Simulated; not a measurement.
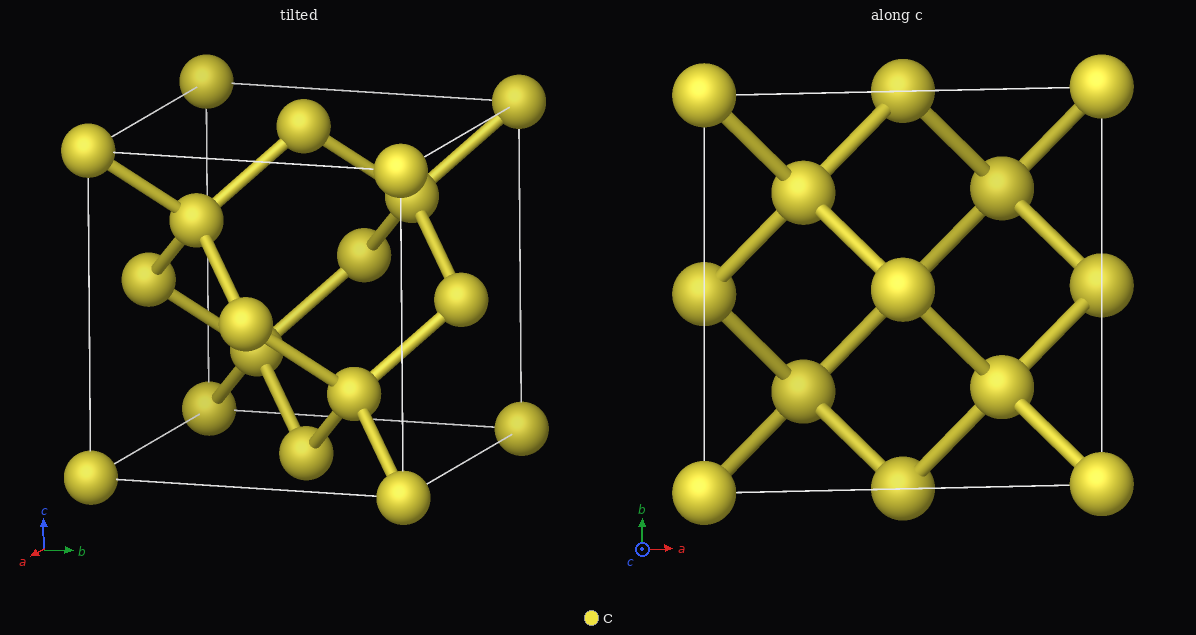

We look at a ball-and-stick model of the crystal slightly off an axis and along the c axis. Atoms at the boundary of the drawn cell (a repeat of the simulation cell) (the box) are drawn once for each face, edge or corner they touch.

C, a = 3.49 Å, b = 3.49 Å, c = 3.49 Å, α = 88.70°, β = 88.70°, γ = 88.70°.

Results below were computed with DFT, r2SCAN, plane waves, PAW; the settings were plane waves up to 500 eV, k-points about 0.31 Å⁻¹ apart, no spin polarisation.

> How large a gap does the method give, if there is one?

An insulator at this level, with a gap of 4.40 eV, indirect; the smallest direct gap is 5.27 eV.

> Give the high-frequency dielectric constant.

ε∞ averages 5.7.

The initial geometry was a structure type filled with this element by a generator (whether the element takes this form wasn't checked). The cell was then strained or its atoms displaced on purpose. A calculation with the program used it as input.

Timing: the run behind this (2 atoms in its input) took 10 s on 2 threads of AMD EPYC 7R13 (Zen 3), with a peak memory of 0.62 GiB. The host was shared with other jobs. The program was a development build.
